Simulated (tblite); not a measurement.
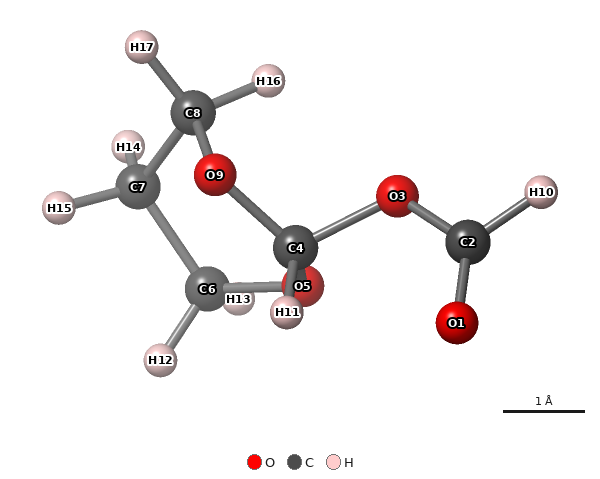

Fig. 1: The input geometry (ball-and-stick view, seen at a tilt; atoms are numbered from 1 in the order of the input).

# Saddle-point search of C5H8O4

System: C5H8O4.
Method: GFN2-xTB saddle search (eigenvector following) and harmonic vibrations, gas phase (tblite 0.8.0).

The run did not end well.

### Input
```
{"job": {"xc": "GFN2-xTB", "basis": "xTB", "kind": "saddle"}, "charge": 0, "multiplicity": 1}
O      3.354383    -1.297578    -0.557669
C      2.984862    -0.202214    -0.845432
O      1.812745     0.355670    -0.577091
C      0.811768    -0.419256     0.102557
O     -0.132727    -0.675204    -0.877872
C     -1.497531    -0.764723    -0.485194
C     -1.925364     0.334205     0.508547
C     -0.693284     1.181009     0.814191
O      0.356629     0.288912     1.180120
H      3.590320     0.538142    -1.396182
H      1.292744    -1.336729     0.486241
H     -1.691829    -1.758907    -0.063354
H     -2.030366    -0.675909    -1.433949
H     -2.725788     0.950232     0.102897
H     -2.271668    -0.123081     1.435581
H     -0.393462     1.765895    -0.061954
H     -0.841431     1.839534     1.668563
```

The first line tells a small driver script what to run in tblite; the rest is the geometry in Å.

Machine: 1 CPU thread, shared host.

Command:
```bash
OMP_NUM_THREADS=1 python <driver script> task.json out
```

### What the program printed
```
step      E/eV     max force
  0    -845.04667   0.0578
  1    -845.06408   0.1192
  2    -845.05522   0.0559
  3    -845.06518   0.0532
  4    -845.07662   0.1719
  5    -845.07076   0.0481
  6    -845.07747   0.0484
  7    -845.08053   0.1256
  8    -845.07865   0.0393
  9    -845.08030   0.0370
 10    -845.08246   0.0639
 11    -845.08395   0.0566
 12    -845.08542   0.1187
 13    -845.08464   0.0348
 14    -845.08548   0.0456
 15    -845.08615   0.0542
 16    -845.08645   0.0422
 17    -845.08644   0.0775
 18    -845.08652   0.0255
 19    -845.08650   0.0314
 20    -845.08634   0.0363
 21    -845.08560   0.0182
 22    -845.08490   0.0412
 23    -845.08531   0.0182
 24    -845.08489   0.0193
 25    -845.08423   0.0183
 26    -845.08339   0.0184
 27    -845.08244   0.0186
 28    -845.08200   0.0303
 29    -845.08145   0.0333
 30    -845.08049   0.0203
 31    -845.07983   0.0262
 32    -845.07902   0.0582
 33    -845.07929   0.0184
 34    -845.07885   0.0185
 35    -845.07840   0.0252
 36    -845.07789   0.0193
 37    -845.07682   0.0192
 38    -845.07613   0.0382
 39    -845.07555   0.0414
 40    -845.07445   0.0238
 41    -845.07383   0.0244
 42    -845.07293   0.0662
 43    -845.07322   0.0195
 44    -845.07269   0.0205
 45    -845.07214   0.0292
 46    -845.07158   0.0215
 47    -845.07037   0.0203
 48    -845.06867   0.0274
 49    -845.06692   0.0336
 50    -845.06408   0.0740
 51    -845.06662   0.0211
 52    -845.06609   0.0224
 53    -845.06522   0.0274
 54    -845.06457   0.0197
 55    -845.06320   0.0211
 56    -845.06183   0.0208
 57    -845.05989   0.0216
 58    -845.05795   0.0226
 59    -845.05601   0.0211
 60    -845.05330   0.0280
 61    -845.05060   0.0220
 62    -845.04679   0.0347
 63    -845.04300   0.0417
 64    -845.03931   0.0530
 65    -845.03563   0.0279
 66    -845.03125   0.0284
 67    -845.02681   0.0410
 68    -845.02242   0.1029
 69    -845.02500   0.0376
 70    -845.02264   0.0296
lowest wavenumbers (cm-1): 16.7 30.8 156.6 199.1 241.1 302.3
```

### Trajectory as extended XYZ (Å, eV, eV/Å), 6 of the 12 frames kept, from step=0 to step=70
```
17
Properties=species:S:1:pos:R:3:forces:R:3 step=0 energy=-845.04667
O     3.3544   -1.2976   -0.5577   -0.0300  -0.0020   0.0040
C     2.9849   -0.2022   -0.8454   -0.0110   0.0000  -0.0010
O     1.8127    0.3557   -0.5771   -0.0010   0.0120   0.0000
C     0.8118   -0.4193    0.1026   -0.0050   0.0060  -0.0170
O    -0.1327   -0.6752   -0.8779   -0.0100   0.0330  -0.0220
C    -1.4975   -0.7647   -0.4852    0.0060  -0.0090   0.0110
C    -1.9254    0.3342    0.5085    0.0020   0.0000  -0.0030
C    -0.6933    1.1810    0.8142    0.0040   0.0020   0.0050
O     0.3566    0.2889    1.1801    0.0050   0.0010  -0.0080
H     3.5903    0.5381   -1.3962    0.0140  -0.0070   0.0180
H     1.2927   -1.3367    0.4862   -0.0190  -0.0130  -0.0250
H    -1.6918   -1.7589   -0.0634    0.0540  -0.0140   0.0150
H    -2.0304   -0.6759   -1.4339   -0.0210  -0.0360   0.0280
H    -2.7258    0.9502    0.1029    0.0220   0.0110  -0.0320
H    -2.2717   -0.1231    1.4356   -0.0150   0.0120  -0.0010
H    -0.3935    1.7659   -0.0620    0.0130   0.0150   0.0140
H    -0.8414    1.8395    1.6686   -0.0110  -0.0110   0.0140
17
Properties=species:S:1:pos:R:3:forces:R:3 step=12 energy=-845.08542
O     3.2220   -1.4057   -0.7167   -0.0320   0.1130  -0.0170
C     2.9779   -0.2484   -0.8688    0.0070  -0.0650   0.0140
O     1.8678    0.3953   -0.5275    0.0260  -0.0320  -0.0060
C     0.8117   -0.3568    0.0736   -0.0010   0.0020  -0.0090
O    -0.1283   -0.5206   -0.9308   -0.0120  -0.0010   0.0040
C    -1.4416   -0.7794   -0.4560    0.0040  -0.0060   0.0030
C    -1.9406    0.3424    0.4778    0.0020   0.0030  -0.0070
C    -0.7244    1.1939    0.8499    0.0010  -0.0030   0.0040
O     0.3489    0.3157    1.1766   -0.0020  -0.0040  -0.0030
H     3.6667    0.4826   -1.3249   -0.0040  -0.0130   0.0090
H     1.2277   -1.3201    0.4244   -0.0040   0.0010  -0.0140
H    -1.4532   -1.7486    0.0602    0.0150   0.0160   0.0120
H    -2.0416   -0.8521   -1.3633    0.0010  -0.0200   0.0160
H    -2.6950    0.9602   -0.0062    0.0110   0.0080  -0.0180
H    -2.3678   -0.0944    1.3801   -0.0160   0.0110  -0.0100
H    -0.4315    1.8375    0.0132    0.0020   0.0020   0.0140
H    -0.8987    1.7985    1.7386    0.0020  -0.0130   0.0080
17
Properties=species:S:1:pos:R:3:forces:R:3 step=25 energy=-845.08423
O     3.1165   -1.4709   -0.8292    0.0030   0.0180  -0.0010
C     2.9649   -0.2909   -0.8926   -0.0020   0.0000   0.0000
O     1.9132    0.4093   -0.4832   -0.0010  -0.0040  -0.0020
C     0.8222   -0.3107    0.0874   -0.0010  -0.0050  -0.0010
O    -0.1028   -0.4554   -0.9319   -0.0020  -0.0070   0.0010
C    -1.4006   -0.7772   -0.4558   -0.0020  -0.0020   0.0030
C    -1.9428    0.3280    0.4724    0.0000   0.0050  -0.0040
C    -0.7541    1.2130    0.8610    0.0030  -0.0040   0.0020
O     0.3501    0.3729    1.1824   -0.0020  -0.0100   0.0010
H     3.7048    0.4141   -1.3059   -0.0050   0.0090  -0.0010
H     1.2023   -1.2869    0.4462    0.0040  -0.0040  -0.0030
H    -1.3580   -1.7401    0.0701   -0.0030   0.0020   0.0110
H    -2.0016   -0.8888   -1.3578   -0.0030  -0.0090   0.0050
H    -2.7043    0.9275   -0.0233    0.0090   0.0090  -0.0130
H    -2.3738   -0.1213    1.3665   -0.0120   0.0110  -0.0070
H    -0.4843    1.8803    0.0352    0.0090  -0.0020   0.0050
H    -0.9516    1.7972    1.7585    0.0040  -0.0060   0.0030
17
Properties=species:S:1:pos:R:3:forces:R:3 step=44 energy=-845.07269
O     3.0862   -1.5142   -0.8054    0.0040   0.0200  -0.0020
C     2.9725   -0.3305   -0.8809   -0.0020  -0.0010   0.0000
O     1.9405    0.4062   -0.4855   -0.0010  -0.0040  -0.0020
C     0.8257   -0.2742    0.0847   -0.0010  -0.0060   0.0000
O    -0.0931   -0.4098   -0.9397   -0.0020  -0.0070   0.0010
C    -1.3893   -0.7602   -0.4791   -0.0020  -0.0030   0.0040
C    -1.9361    0.2956    0.5033   -0.0010   0.0050  -0.0050
C    -0.7765    1.2346    0.8467    0.0040  -0.0040   0.0020
O     0.3636    0.4439    1.1646   -0.0020  -0.0120   0.0020
H     3.7373    0.3467   -1.2952   -0.0050   0.0100  -0.0020
H     1.1761   -1.2552    0.4620    0.0040  -0.0050  -0.0040
H    -1.3437   -1.7494   -0.0049   -0.0020   0.0010   0.0120
H    -1.9886   -0.8266   -1.3869   -0.0020  -0.0100   0.0050
H    -2.7569    0.8611    0.0661    0.0080   0.0110  -0.0140
H    -2.2878   -0.1914    1.4124   -0.0140   0.0110  -0.0060
H    -0.5513    1.8943    0.0014    0.0110  -0.0020   0.0050
H    -0.9786    1.8292    1.7364    0.0050  -0.0050   0.0030
17
Properties=species:S:1:pos:R:3:forces:R:3 step=57 energy=-845.05989
O     3.0473   -1.5590   -0.7849    0.0080   0.0030  -0.0020
C     2.9763   -0.3727   -0.8692    0.0000   0.0090  -0.0020
O     1.9686    0.4024   -0.4849   -0.0060   0.0020   0.0000
C     0.8295   -0.2348    0.0833    0.0000  -0.0060   0.0010
O    -0.0812   -0.3650   -0.9472   -0.0030  -0.0070   0.0020
C    -1.3762   -0.7420   -0.5034   -0.0030  -0.0030   0.0040
C    -1.9241    0.2608    0.5327   -0.0040   0.0060  -0.0040
C    -0.8011    1.2565    0.8329    0.0030  -0.0050   0.0020
O     0.3775    0.5225    1.1437   -0.0040  -0.0120   0.0010
H     3.7670    0.2739   -1.2835   -0.0050   0.0110  -0.0020
H     1.1481   -1.2188    0.4828    0.0040  -0.0050  -0.0040
H    -1.3291   -1.7555   -0.0836   -0.0020   0.0030   0.0120
H    -1.9749   -0.7600   -1.4140   -0.0020  -0.0100   0.0060
H    -2.8007    0.7851    0.1566    0.0110   0.0090  -0.0120
H    -2.1921   -0.2608    1.4516   -0.0140   0.0130  -0.0100
H    -0.6242    1.9096   -0.0291    0.0110  -0.0040   0.0060
H    -1.0107    1.8578    1.7163    0.0050  -0.0050   0.0030
17
Properties=species:S:1:pos:R:3:forces:R:3 step=70 energy=-845.02264
O     2.9800   -1.6654   -0.6138    0.0030   0.0280  -0.0090
C     2.9914   -0.4887   -0.8029   -0.0030  -0.0060   0.0000
O     2.0224    0.3800   -0.5335    0.0030  -0.0090   0.0000
C     0.8275   -0.1249    0.0368    0.0010  -0.0050   0.0030
O    -0.0741   -0.2512   -0.9996   -0.0010  -0.0050   0.0030
C    -1.3598   -0.6835   -0.5744   -0.0060  -0.0040   0.0040
C    -1.8614    0.1599    0.6126   -0.0090   0.0030  -0.0030
C    -0.8661    1.3059    0.7982    0.0040  -0.0030   0.0020
O     0.4229    0.7537    1.0308   -0.0060  -0.0130   0.0020
H     3.8384    0.0679   -1.2351   -0.0030   0.0110  -0.0020
H     1.0536   -1.1072    0.5036    0.0050  -0.0060  -0.0030
H    -1.3145   -1.7496   -0.3148   -0.0020   0.0030   0.0110
H    -1.9857   -0.5560   -1.4585    0.0030  -0.0110   0.0070
H    -2.8624    0.5460    0.4298    0.0100   0.0090  -0.0110
H    -1.8748   -0.4378    1.5253   -0.0170   0.0140  -0.0120
H    -0.8537    1.9503   -0.0891    0.0130  -0.0040   0.0060
H    -1.0836    1.9006    1.6845    0.0050  -0.0020   0.0010
```

### What the run reported

```json
{"quantity": "outcome", "value": "not converged"}
{"quantity": "total energy", "value": "−845.0226 eV"}
{"quantity": "point group", "value": "C1"}
{"quantity": "wall time", "value": "48 s"}
{"quantity": "peak memory", "value": "0.19 GiB"}
```

### What went wrong

The run did not converge. At least one of its steps failed, so the values that rest on that step are not results.

Hardware used: one thread of Intel Xeon at 2.5 GHz. The machine was shared with other jobs.
